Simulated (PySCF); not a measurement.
## C2H7NSSi2: NMR shielding calculation

- system: C2H7NSSi2
- method: GIAO WP04/pcSseg-1 NMR shielding, non-relativistic, gas phase (PySCF 2.14.0)

The geometry comes from this level: PBE0-D3(BJ)/def2-SVP. Figures and captions count atoms from 1; the log counts them from 0 in places.

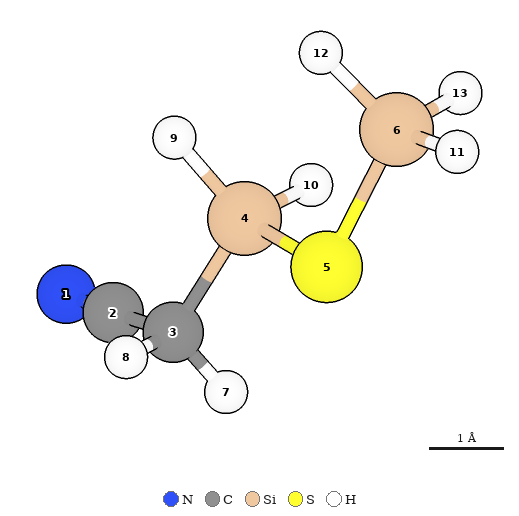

*The structure as given in the input (ball-and-stick view, seen at a tilt; atoms are numbered from 1 in the order of the input).*

Bond lengths as drawn: C–C 1.45 Å, C–H 1.10 Å, C–N 1.16 Å, C–Si 1.90 Å, H–Si 1.49 Å and S–Si 2.15 to 2.16 Å.

Input file:
```
{"job": {"kind": "nmr", "xc": "WP04", "basis": "pcSseg-1", "pop": false}, "charge": 0, "multiplicity": 1}
N      3.284838     0.804925     1.803667
C      2.468012     0.165523     1.288291
C      1.415401    -0.596351     0.649660
Si    -0.201583     0.395795     0.529538
S     -1.578585    -0.941778    -0.431527
Si    -3.296968     0.353010    -0.567721
H      1.222443    -1.521057     1.217612
H      1.726009    -0.890765    -0.366068
H      0.017990     1.626773    -0.281944
H     -0.665334     0.772126     1.895147
H     -4.358095    -0.453319    -1.230359
H     -2.978779     1.564428    -1.379491
H     -3.740958     0.782390     0.791102
```

The first line tells a small driver script what to run in PySCF; the rest is the geometry in Å.

Hardware: 1 CPU thread, shared host.

Command:
```bash
OMP_NUM_THREADS=1 python <driver script> task.json out
```

Log:
```
coarse grid: 12448 points
cycle   1  E = -1125.7574273540  dE =  3.139e-01  |g| = 7.265e-01  |ddm| = 3.417e+00
cycle   2  E = -1125.3872206068  dE =  3.702e-01  |g| = 1.418e+00  |ddm| = 1.959e+00
cycle   3  E = -1125.8472166315  dE = -4.600e-01  |g| = 3.732e-01  |ddm| = 1.400e+00
cycle   4  E = -1125.8783147444  dE = -3.110e-02  |g| = 6.281e-02  |ddm| = 2.985e-01
cycle   5  E = -1125.8792545697  dE = -9.398e-04  |g| = 2.216e-02  |ddm| = 9.789e-02
cycle   6  E = -1125.8793941695  dE = -1.396e-04  |g| = 4.562e-03  |ddm| = 3.153e-02
cycle   7  E = -1125.8793989360  dE = -4.767e-06  |g| = 1.110e-03  |ddm| = 5.667e-03
final grid: 106616 points
cycle   8  E = -1125.9246017646  dE = -1.746e-05  |g| = 5.469e-03  |ddm| = 2.118e-02
cycle   9  E = -1125.9245959425  dE =  5.822e-06  |g| = 7.222e-03  |ddm| = 1.047e-02
cycle  10  E = -1125.9246083064  dE = -1.236e-05  |g| = 2.044e-03  |ddm| = 6.477e-03
cycle  11  E = -1125.9246091772  dE = -8.709e-07  |g| = 4.021e-04  |ddm| = 1.456e-03
cycle  12  E = -1125.9246092109  dE = -3.368e-08  |g| = 6.810e-05  |ddm| = 3.492e-04
cycle  13  E = -1125.9246092121  dE = -1.154e-09  |g| = 2.416e-05  |ddm| = 1.047e-04
cycle  14  E = -1125.9246092122  dE = -1.310e-10  |g| = 5.495e-06  |ddm| = 3.037e-05
```

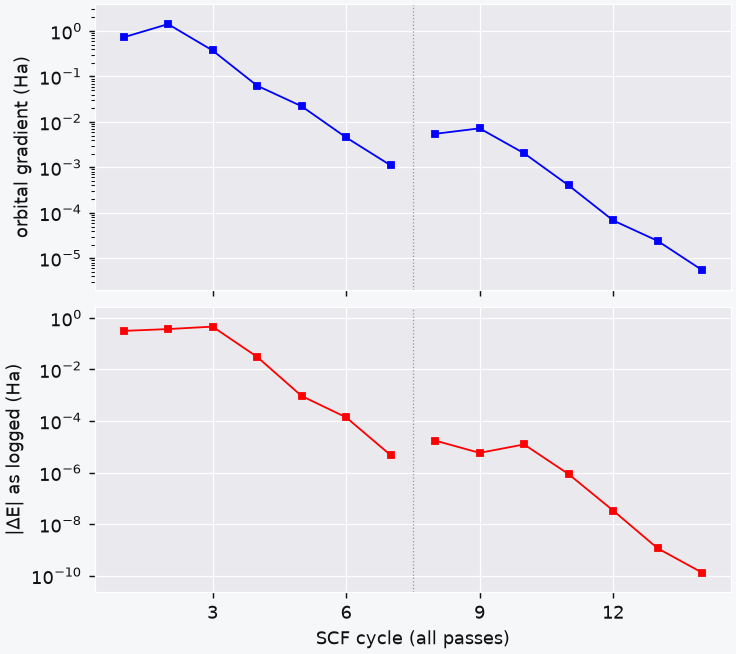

*Convergence of the self-consistent field: orbital gradient and size of the energy change against the SCF cycle. The dotted line marks the change from a coarse to the final integration grid.*

The first 7 cycles use a coarse grid, the final grid takes over at cycle 8, and the field converges after 14 cycles in all.

```
converged SCF energy = -1125.9246092122

GIAO shielding tensors (ppm)
atom      isotropic    diamagn.    paramagn.     s11        s22        s33       span
  0 N      -43.413     338.664    -382.077   -224.181   -211.210    305.151    529.331
  1 C       56.493     260.284    -203.791    -63.562    -59.236    292.278    355.840
  2 C      168.803     256.546     -87.744    154.675    161.924    189.810     35.135
  3 Si     355.419     883.872    -528.453    330.512    336.393    399.351     68.838
  4 S      765.543    1065.733    -300.190    723.625    743.932    829.072    105.447
  5 Si     382.749     880.096    -497.347    343.225    370.376    434.647     91.422
  6 H       29.783      29.233       0.551     24.618     30.019     34.712     10.094
  7 H       29.783      31.069      -1.286     24.633     30.000     34.715     10.082
  8 H       27.336      32.128      -4.792     23.527     26.446     32.035      8.509
  9 H       27.317      31.216      -3.899     23.500     26.351     32.101      8.601
 10 H       27.517      27.512       0.005     23.906     25.177     33.467      9.561
 11 H       27.557      29.166      -1.610     23.885     25.814     32.972      9.086
 12 H       27.562      28.504      -0.942     23.886     25.786     33.014      9.128
```

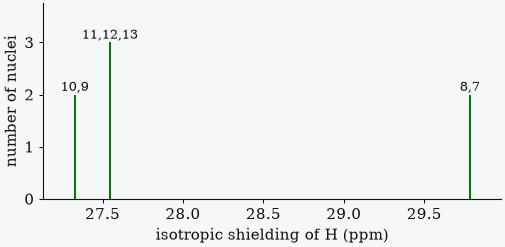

*Isotropic shieldings of the hydrogen nuclei in this fixed geometry, labelled by atom number; shielding grows to the right, so chemical shift grows to the left.*

The least shielded is H10 (27.3 ppm), the most shielded H7 (29.8 ppm).

Summary:

| quantity | value |
| --- | --- |
| outcome | converged |
| total energy | −1125.924609 hartree |
| HOMO | −8.92 eV |
| LUMO | −2.20 eV |
| dipole moment | 3.80 D |
| isotropic shielding, N | −43.4 ppm |
| isotropic shielding, C | 56.5 to 168.8 ppm |
| isotropic shielding, Si | 355.4 to 382.7 ppm |
| isotropic shielding, S | 765.5 ppm |
| isotropic shielding, H | 27.3 to 29.8 ppm |
| wall time | 16 s |
| peak memory | 0.86 GiB |

Hardware: one thread of Arm Neoverse V1. The machine was shared with other jobs.
